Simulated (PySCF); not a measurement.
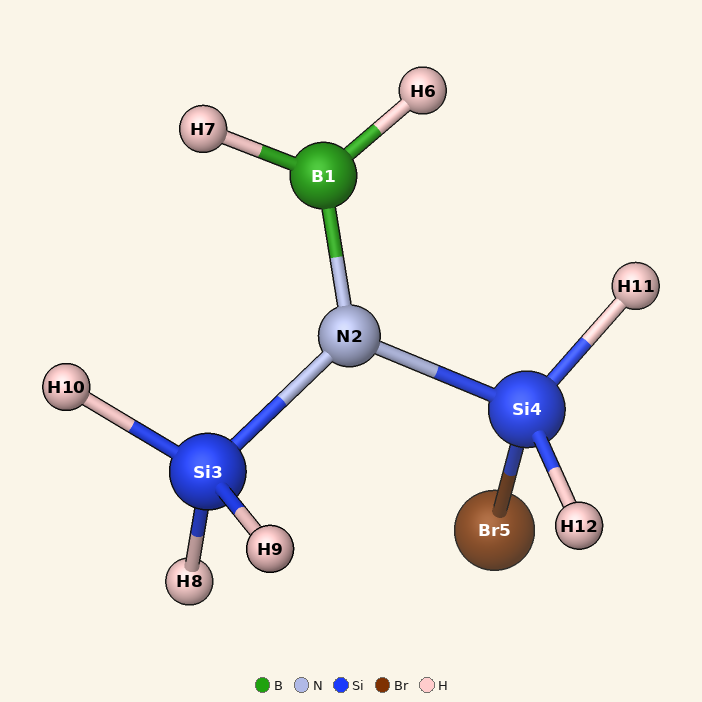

Computed geometry: GFN2-xTB optimisation. No frequency run is at hand to confirm it as a minimum. Method: B3LYP/pcJ-1 (pcSseg-1 on Br) indirect spin-spin coupling, non-relativistic, gas phase (PySCF 2.14.0). Isotopes: 11B, 1H, 15N, 29Si.

Give the spin–spin coupling constants of these pairs, with the number of bonds between them: B1/N2, N2/Si3, Si3/H10, Si4/H12, N2/H6, N2/H12, N2/H8, B1/H8, B1/H9, Si3/H11, Si4/H10, Si4/H9.

| pair | bonds apart | J (Hz) |
| --- | --- | --- |
| B1, N2 | 1 | −19.3 |
| N2, Si3 | 1 | 7.1 |
| Si3, H10 | 1 | −243.2 |
| Si4, H12 | 1 | −262.1 |
| N2, H6 | 2 | −3.6 |
| N2, H12 | 2 | −6.3 |
| N2, H8 | 2 | −3.7 |
| B1, H8 | 3 | 2.9 |
| B1, H9 | 3 | 1.6 |
| Si3, H11 | 3 | −5.4 |
| Si4, H10 | 3 | −8.8 |
| Si4, H9 | 3 | −0.7 |

The geometry is semi-empirical. Around B, Br, Si such bond lengths and angles can be off by a tenth of an ångström or more and by several degrees, and values that hang on the shape move with them.

The PySCF run behind this (12 atoms in its input) took 48 s on one thread (processor not recorded).
